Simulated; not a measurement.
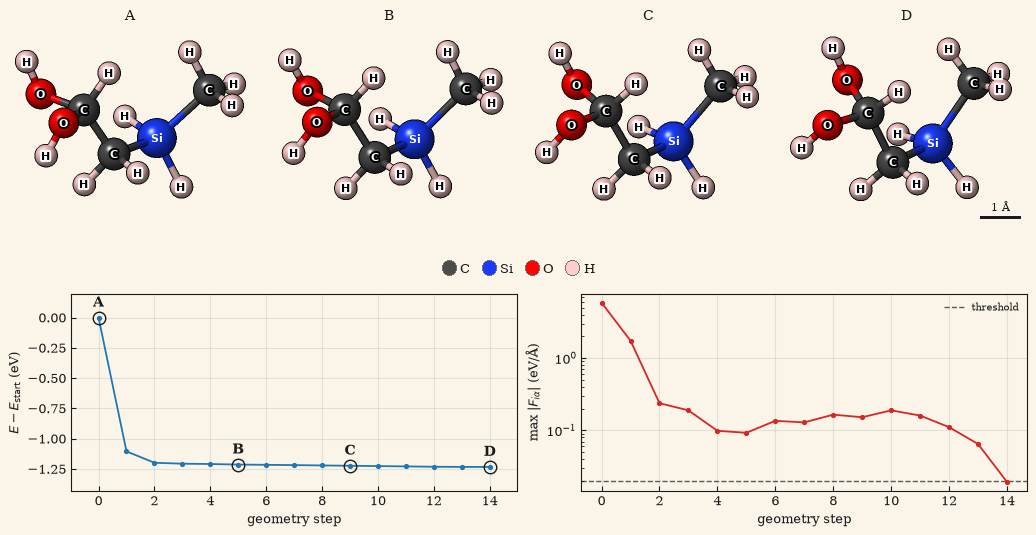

Frames of a relaxation of C₃H₁₀O₂Si, marked on the history of the run. The picture is a ball-and-stick view, seen at a tilt.

The run prepares the start of a later molecular dynamics calculation, from a guessed geometry.

These are results of RKS PBE-D4/STO-3G, not measurements.

Input
```yaml
crystal:
  periodic: [false, false, false]
  atoms:
    - { symbol: C, position_ang: [0.0164, -2.2502, -0.681] }
    - { symbol: Si, position_ang: [1.1618, -0.8237, -0.4139] }
    - { symbol: C, position_ang: [0.2869, 0.8486, -0.4461] }
    - { symbol: C, position_ang: [-0.6924, 1.0534, 0.6138] }
    - { symbol: O, position_ang: [-1.527, 2.1837, 0.2933] }
    - { symbol: O, position_ang: [-0.1925, 1.2914, 1.8809] }
    - { symbol: H, position_ang: [-0.5422, -2.0746, -1.6337] }
    - { symbol: H, position_ang: [0.524, -3.1516, -0.7373] }
    - { symbol: H, position_ang: [-0.7695, -2.24, 0.1523] }
    - { symbol: H, position_ang: [2.1881, -0.8443, -1.4689] }
    - { symbol: H, position_ang: [1.8694, -1.0355, 0.8912] }
    - { symbol: H, position_ang: [1.1066, 1.6302, -0.2992] }
    - { symbol: H, position_ang: [-0.1625, 1.0211, -1.4449] }
    - { symbol: H, position_ang: [-1.4711, 0.1973, 0.695] }
    - { symbol: H, position_ang: [-0.8864, 2.8773, 0.1196] }
    - { symbol: H, position_ang: [-0.9327, 1.2941, 2.5232] }
basis:
  gaussian: { orbitals: STO-3G }
hamiltonian:
  xc: pbe
  dispersion: d4
relax:
  f_tol: 0.02
  max_steps: 40
scf:
  lower_state_search: "off"
```

Command:
```bash
dft run input.yaml --threads 1 --pin off --max-ram 2048MiB --backend cpu --events-out ev --progress --plain --runs-dir out
```

What happens along the run?

Answer. After 14 geometry steps the energy has fallen by 1.233 eV. The largest force component goes from 5.9 to 0.019 eV/Å. The atom that moves furthest after the best rigid fit is O6 (0.84 Å). Largest moves by element: O 0.84 Å, H 0.83 Å, C 0.36 Å, Si 0.14 Å. Some distances before and after: C3–C4 1.458 → 1.572 Å, C4–O6 1.383 → 1.481 Å, O5–H15 0.960 → 1.039 Å, C1–H8 1.036 → 1.103 Å. Bond angles that change, for instance: C3–C4–O6 116.6° → 105.3°, C4–O6–H16 109.1° → 100.7°, O5–C4–O6 106.2° → 112.2°. Among other motions, groups turn about C3–C4 by about 30°. From step 0 to 5: H15 moves most (0.31 Å), energy −1.213 eV. From step 5 to 9: H16 moves most (0.34 Å), energy −0.010 eV. From step 9 to 14: H16 moves most (0.38 Å), energy −0.010 eV.

Limits of the set-up: STO-3G is a minimal basis, so the numbers are rough.

Time and hardware: the PBE-D4/STO-3G relaxation behind this (16 atoms in its input) needed 52 s (wall time) on one thread of Intel Xeon Platinum 8259CL (Skylake/Cascade Lake), with a peak memory of 0.13 GiB. The host was shared, so the time is rough. The program was a development build.
